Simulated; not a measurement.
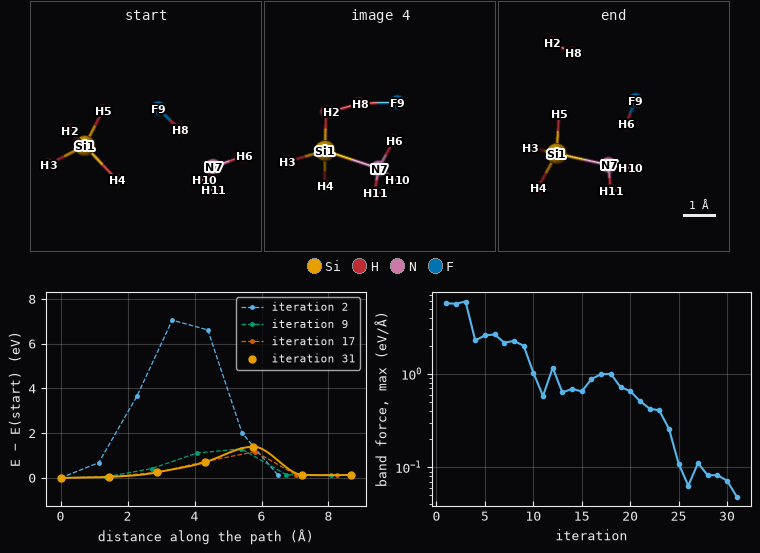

NEB run on SiNH₈F. Images are numbered from 0 (start) to 6 (end). The plot follows the band through its iterations. A ball-and-stick model, seen at a tilt.

The calculation used RKS PBE0-D4/def2-SVP. Run with 5 movable images; climbing image.

> Did the band converge, and can the barrier be trusted?

The run is converged, with reservations. The band converged in 31 iterations. The largest component of the band force went from 5.7 to 0.048 eV/Å. The climbing image converged on the top of the path. Its curvatures weren't checked. The largest force component is 0.31 eV/Å at the start and 0.47 eV/Å at the end; an end with forces this large is no minimum, and the barrier measured from it can be far off. The first iteration put the highest image at 9.74 eV. The energy climbs by 1.40 eV to image 4 and then falls by 1.26 eV, so the end point sits at +0.13 eV.

Cost: 2.1 min on 4 threads of Arm Neoverse V2, on a shared host.
